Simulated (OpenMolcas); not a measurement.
## Excited-state calculation of CuHO (part 1 of 3)

CuHO, computed with CASPT2/pc-1 (OpenMolcas 26.06).

Some settings of this run were made unusual or wrong on purpose. The geometry comes from this level: PBE0-D4/def2-TZVP.

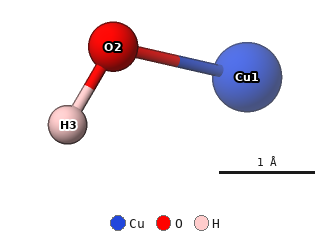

The input geometry (ball-and-stick view, seen at a tilt; atoms are numbered from 1 in the order of the input). Sticks mark near contacts. Bond lengths as drawn: Cu–O 1.78 Å and H–O 0.96 Å.

## Input file
```
&GATEWAY
  Coord
  input.xyz
  Basis
  pc-1
  Group
  NoSym

&SEWARD

&RASSCF
  FileOrb
  $CurrDir/step2.RasOrb
  Spin
  1
  Nactel
  8 0 0
  Inactive
  15
  Ras2
  7
  CIRoot
  4 4 1
  OrbListing
  Nothing
  OrbAppear
  Compact

&CASPT2
  Multistate
  all
  Shift
  5
```

## File input.xyz
```
3

Cu    -1.152790     0.285260    -0.596950
O      0.412870     0.307820     0.260030
H      0.739920    -0.593080     0.336920
```

Machine: 1 thread of AMD EPYC (Zen 3), 128 GiB of memory available, shared host.

Launched with:
```bash
export MOLCAS_MEM=1860
pymolcas step13.input > step13.log
```

## Log
```
--- Start Module: gateway ---

                                              &GATEWAY

                       available to each process: 1.9 GB of memory, 1 thread

++    Symmetry information:
      ---------------------

                    Character Table for C1

                             E
                    a        1  x, y, xy, Rz, z, xz, Ry, yz, Rx, I
--

++    Basis set information:
      ----------------------

      Basis set label: CU.PC-1.........

      Electronic valence basis set:
      ------------------
      Associated Effective Charge  29.000000 au
      Associated Actual Charge     29.000000 au
      Nuclear Model: Point charge

      Shell  nPrim  nBasis  Cartesian Spherical Contaminant
         s      12       5        X
         p       9       3        X
         d       6       2                 X
         f       1       1                 X

      Basis set label: O.PC-1.........

      Electronic valence basis set:
      ------------------
      Associated Effective Charge   8.000000 au
      Associated Actual Charge      8.000000 au
      Nuclear Model: Point charge

      Shell  nPrim  nBasis  Cartesian Spherical Contaminant
         s       7       3        X
         p       4       2        X
         d       1       1                 X

      Basis set label: H.PC-1.........

      Electronic valence basis set:
      ------------------
      Associated Effective Charge   1.000000 au
      Associated Actual Charge      1.000000 au
      Nuclear Model: Point charge

      Shell  nPrim  nBasis  Cartesian Spherical Contaminant
         s       4       2        X
         p       1       1        X
--

++    Molecular structure info:
      -------------------------

                    ************************************************
                    **** Cartesian Coordinates / bohr, angstrom ****
                    ************************************************

     Center  Label                x              y              z                     x              y              z
        1      CU1             -2.178457       0.539063      -1.128072             -1.152790       0.285260      -0.596950
        2      O2               0.780211       0.581695       0.491385              0.412870       0.307820       0.260030
        3      H3               1.398246      -1.120759       0.636687              0.739920      -0.593080       0.336920

                    ***************************************
                    *    InterNuclear Distances / bohr    *
                    ***************************************

               1 CU1           2 O2            3 H3
    1 CU1      0.000000
    2 O2       3.373156        0.000000
    3 H3       4.319976        1.816984        0.000000

                    *******************************************
                    *    InterNuclear Distances / angstrom    *
                    *******************************************

               1 CU1           2 O2            3 H3
    1 CU1      0.000000
    2 O2       1.784997        0.000000
    3 H3       2.286033        0.961506        0.000000
--

            Nuclear Potential Energy             79.89422524 au

--- Stop Module: gateway /rc=_RC_ALL_IS_WELL_ ---

--- Start Module: seward ---

                                              &SEWARD

                       available to each process: 1.9 GB of memory, 1 thread

               SEWARD will generate:
                  Multipole Moment integrals up to order  2
                  Kinetic Energy integrals
                  Nuclear Attraction integrals (point charge)
                  One-Electron Hamiltonian integrals
                  Velocity integrals
                  Orbital angular momentum around ( -1.5413   0.5267  -0.7818 )
                  Velocity quadrupole around ( -1.5413   0.5267  -0.7818 )
                  Two-Electron Repulsion integrals

                   Integrals are discarded if absolute value <: 1.00E-14
                   Integral cutoff threshold is set to       <: 1.00E-16

            Nuclear Potential Energy             79.89422524 au

      Basis set specifications :
      Symmetry species         a
      Basis functions           50

--- Stop Module: seward /rc=_RC_ALL_IS_WELL_ ---
--- Module seward spent 1 second ---

--- Start Module: rasscf ---

                                              &RASSCF

                       available to each process: 1.9 GB of memory, 1 thread

      Header of the ONEINT file:
      --------------------------

      OrdInt status: non-squared

      Cartesian coordinates in angstrom:
      -----------------------------------------------------
      No.  Label        X            Y            Z
      -----------------------------------------------------
       1   CU1       -1.15279000   0.28526000  -0.59695000
       2   O2         0.41287000   0.30782000   0.26003000
       3   H3         0.73992000  -0.59308000   0.33692000
      -----------------------------------------------------
      Nuclear repulsion energy =   79.89422524

++    Wave function specifications:
      -----------------------------

      Number of closed shell electrons          30
      Number of electrons in active shells       8
      Max number of holes in RAS1 space          0
      Max nr of electrons in RAS3 space          0
      Number of inactive orbitals               15
      Number of active orbitals                  7
      Number of secondary orbitals              28
      Spin quantum number                      0.0
      State symmetry                             1
--

++    Orbital specifications:
      -----------------------

      Symmetry species                           1
                                                 a
      Frozen orbitals                            0
      Inactive orbitals                         15
      Active orbitals                            7
      RAS1 orbitals                              0
      RAS2 orbitals                              7
      RAS3 orbitals                              0
      Secondary orbitals                        28
      Deleted orbitals                           0
      Number of basis functions                 50
--

++    CI expansion specifications:
      ----------------------------

      Number of CSFs                           490
      Number of spin combinations              630
      Number of determinants                  1225
      Number of root(s) required                 4
      Root chosen for geometry opt.              4
      CI roots used                              1     2     3     4
      weights                                0.250 0.250 0.250 0.250
      highest root included in the CI            4
      max. size of the explicit Hamiltonian    200
--

++    Optimization specifications:
      ----------------------------

      RASSCF algorithm: Conventional
      Maximum number of macro iterations       200
      Maximum number of SX iterations          100
      Threshold for RASSCF energy            1.000E-08
      Threshold for max MO rotation          1.000E-01
      Threshold for max BLB element          1.000E-04
      Level shift parameter                  5.000E-01
      Make Quasi-Newton update
--

      The MO-coefficients are taken from the file:
      step2.RasOrb
      Title: RASSCF average (pseudo-natural) orbitals

      Total molecular charge    0.00

      ************************************************************************************************************************
      *                                            Wave function control section                                             *
      ************************************************************************************************************************

                                         RASSCF iterations: Energy and convergence statistics
                                         ----------------------------------------------------

          iter iter root      energy       change     param      element    value   shift minimum  type update hh:mm:ss
 Nr of preliminary CI iterations:   4
      Total energies have been shifted. Add                -1000.00 au
        1   1    5    0  -714.22076897    0.00E+00  -5.50E-05   12  28 1 -1.63E-05   0.49   0.00    SX    NO    0:00:00
        2   1    4    0  -714.22076897   -1.39E-09  -2.18E-05   16  26 1 -6.54E-06   0.49   0.00    SX    NO    0:00:00
        3   1    4    0  -714.22076897   -2.76E-10   9.85E-06   16  26 1 -3.33E-06   0.49   0.00    SX    NO    0:00:00
        4   4    4    0  -714.22076903   -5.80E-08*  3.36E-05   17  26 1  1.26E-05   0.49   0.00    SX    NO    0:00:00
        5   1    4    0  -714.22076903   -6.25E-10   3.39E-05   12  28 1  8.79E-06   0.49   1.58    QN   YES    0:00:00
      Convergence after  5 iterations
        6   1    4    0  -714.22076903   -1.43E-10   3.39E-05   18  30 1  7.75E-06   0.49   1.58    QN   YES    0:00:00

      ************************************************************************************************************************
                                                      Wave function printout:
                       occupation of active orbitals, and spin coupling of open shells (u,d: Spin up or down)
      ************************************************************************************************************************

      Note: transformation to natural orbitals
      has been made, which may change the order of the CSFs.

      printout of CI-coefficients larger than  0.05 for root  1
      energy=   -1714.257938
      conf/sym  1111111     Coeff  Weight
             1  2222000  -0.56464 0.31881
            31  2u22d00   0.80337 0.64540
            33  2u220d0   0.08474 0.00718
            51  u222d00   0.06000 0.00360
           132  2022ud0   0.07019 0.00493

      printout of CI-coefficients larger than  0.05 for root  2
      energy=   -1714.225552
      conf/sym  1111111     Coeff  Weight
            11  22u2d00  -0.99033 0.98075
            92  2ud2ud0  -0.05047 0.00255
           191  2uu2dd0  -0.05457 0.00298

      printout of CI-coefficients larger than  0.05 for root  3
      energy=   -1714.220632
      conf/sym  1111111     Coeff  Weight
            31  2u22d00   0.06929 0.00480
            51  u222d00  -0.98756 0.97528
           221  uu22dd0   0.05561 0.00309

      printout of CI-coefficients larger than  0.05 for root  4
      energy=   -1714.178954
      conf/sym  1111111     Coeff  Weight
             1  2222000  -0.77820 0.60559
            31  2u22d00  -0.56933 0.32414
            33  2u220d0   0.20429 0.04174
            34  2u2dud0   0.05066 0.00257
            39  2u2200d   0.07228 0.00522
           134  2022020   0.05411 0.00293

      Natural orbitals and occupation numbers for root  1
      sym 1:   1.999045   1.691191   1.999724   1.975342   0.318150   0.001859   0.014689

      Natural orbitals and occupation numbers for root  2
      sym 1:   1.999776   1.996317   1.000000   1.981584   1.001261   0.017607   0.003455

      Natural orbitals and occupation numbers for root  3
      sym 1:   0.993099   1.996485   1.999960   1.981032   1.008311   0.017820   0.003292

      Natural orbitals and occupation numbers for root  4
      sym 1:   1.998825   1.877603   1.999769   1.978626   0.117579   0.023316   0.004282

      ************************************************************************************************************************
      *                                                    Final results                                                     *
      ************************************************************************************************************************

++    Final optimization conditions:
      ------------------------------

      Average CI energy                           -1714.22076903
      RASSCF energy for state  4                  -1714.17895421
      Super-CI energy                                -0.00000000
      RASSCF energy change                            0.00000000
      Max change in MO coefficients              -4.450E-05
      Max non-diagonal density matrix element     3.394E-05
      Maximum BLB matrix element                  7.747E-06
      (orbital pair  18,  30 in symmetry   1)
      Norm of electronic gradient            2.774E-01
--

      Final state energy(ies):
      ------------------------

::    RASSCF root number  1 Total energy:  -1714.25793793
::    RASSCF root number  2 Total energy:  -1714.22555182
::    RASSCF root number  3 Total energy:  -1714.22063215
::    RASSCF root number  4 Total energy:  -1714.17895421
      Von Neumann Entropy (Root   1) =  0.70649

      Mulliken population analysis for root number:  1
      -----------------------------------------------

++    Molecular charges:
      ------------------

      Mulliken charges per centre
      ---------------------------

                CU1     O2      H3
      Total   28.5155  8.7225  0.7619

      N-E      0.4845 -0.7225  0.2381

      Total electronic charge=   38.000000

      Total            charge=   -0.000000
--

      Expectation values of various properties for root number:  1
      -----------------------------------------------------------

++    Molecular properties:
      ---------------------

      Charge (e):
                      =   -0.0000
      Dipole Moment (debye):
      Origin of the operator (angstrom)=   -0.8156    0.2787   -0.4137
                   X= -3.2830E+00               Y= -1.2918E+00               Z= -1.9373E+00           Total=  4.0249E+00
      Quadrupole Moment (debye*angstrom):
      Origin of the operator (angstrom)=   -0.8156    0.2787   -0.4137
                  XX= -2.0554E+01              XY= -2.9394E+00              XZ= -4.4618E-01              YY= -1.8270E+01
                  YZ= -1.3703E+00              ZZ= -2.0742E+01
      In traceless form (debye*angstrom)
                  XX= -1.0480E+00              XY= -4.4091E+00              XZ= -6.6927E-01              YY=  2.3778E+00
                  YZ= -2.0555E+00              ZZ= -1.3298E+00
--

      Von Neumann Entropy (Root   2) =  1.09172

      Mulliken population analysis for root number:  2
      -----------------------------------------------

++    Molecular charges:
      ------------------

      Mulliken charges per centre
      ---------------------------

                CU1     O2      H3
      Total   28.4632  8.7747  0.7620

      N-E      0.5368 -0.7747  0.2380

      Total electronic charge=   38.000000

      Total            charge=   -0.000000
--

      Expectation values of various properties for root number:  2
      -----------------------------------------------------------

++    Molecular properties:
      ---------------------

      Charge (e):
                      =   -0.0000
      Dipole Moment (debye):
      Origin of the operator (angstrom)=   -0.8156    0.2787   -0.4137
                   X= -2.1785E+00               Y= -1.4437E+00               Z= -1.3517E+00           Total=  2.9423E+00
      Quadrupole Moment (debye*angstrom):
      Origin of the operator (angstrom)=   -0.8156    0.2787   -0.4137
                  XX= -2.3263E+01              XY= -2.7704E+00              XZ= -2.0252E+00              YY= -1.8499E+01
                  YZ= -1.3286E+00              ZZ= -2.1380E+01
      In traceless form (debye*angstrom)
                  XX= -3.3240E+00              XY= -4.1557E+00              XZ= -3.0378E+00              YY=  3.8228E+00
                  YZ= -1.9928E+00              ZZ= -4.9881E-01
--

      Von Neumann Entropy (Root   3) =  1.09173

      Mulliken population analysis for root number:  3
      -----------------------------------------------

++    Molecular charges:
      ------------------

      Mulliken charges per centre
      ---------------------------

                CU1     O2      H3
      Total   28.4573  8.7832  0.7596

      N-E      0.5427 -0.7832  0.2404

      Total electronic charge=   38.000000

      Total            charge=   -0.000000
--

      Expectation values of various properties for root number:  3
      -----------------------------------------------------------

++    Molecular properties:
      ---------------------

      Charge (e):
                      =   -0.0000
      Dipole Moment (debye):
      Origin of the operator (angstrom)=   -0.8156    0.2787   -0.4137
                   X= -2.2118E+00               Y= -1.4451E+00               Z= -1.3700E+00           Total=  2.9762E+00
      Quadrupole Moment (debye*angstrom):
      Origin of the operator (angstrom)=   -0.8156    0.2787   -0.4137
                  XX= -2.3426E+01              XY= -2.8245E+00              XZ= -1.8718E+00              YY= -1.8068E+01
                  YZ= -1.2583E+00              ZZ= -2.1743E+01
      In traceless form (debye*angstrom)
                  XX= -3.5201E+00              XY= -4.2368E+00              XZ= -2.8077E+00              YY=  4.5161E+00
                  YZ= -1.8874E+00              ZZ= -9.9594E-01
--

      Von Neumann Entropy (Root   4) =  0.43609

      Mulliken population analysis for root number:  4
      -----------------------------------------------
```

Cost: the OpenMolcas run behind this (3 atoms in its input) needed 6.3 s (wall time) on one thread of AMD EPYC 7R43 (Zen 3). The machine was shared, so the time is rough.
